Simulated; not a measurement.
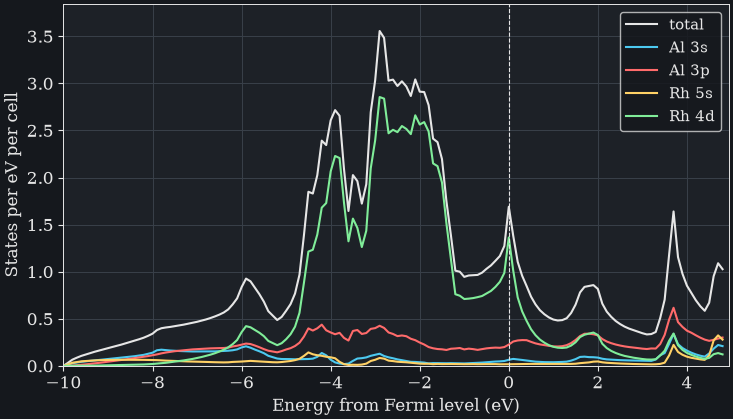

Density of states. Energies are counted from the Fermi level. The partial curves are projected on Löwdin-orthogonalised atomic shells.

System: AlRh, space group P-6m2, 2 atoms in the cell.

Level of theory: DFT PBE, scalar-relativistic, plane waves, PAW, no spin polarisation, 24×24×14 k mesh, Gaussian smearing of 0.1 eV.

Question: Metal or insulator, and how many states lie at the Fermi level?

Answer: It is a metal. The density of states at the Fermi level is about 1.3 per eV and cell (mean within 0.25 eV), or 0.66 per atom.

Question: Where is the centre of the Rh 4d band?

Answer: Over the range shown, the centre of the Rh 4d weight lies 2.3 eV below the Fermi level, and about 85 % of the shell is filled.

Question: Which states dominate at the Fermi level?

Answer: By projected weight, the states within 0.3 eV of the Fermi level are Rh 4d (75 %) and Al 3p (20 %).

The structure is an invented one, so it need not be a known or stable phase.

Time and hardware: the PBE single point behind this (2 atoms in its input) needed 64 s of wall time on one thread of Intel Xeon Platinum 8259CL (Skylake/Cascade Lake), with a peak memory of 0.57 GiB. The host was shared, so the time is rough. The program was a development build.
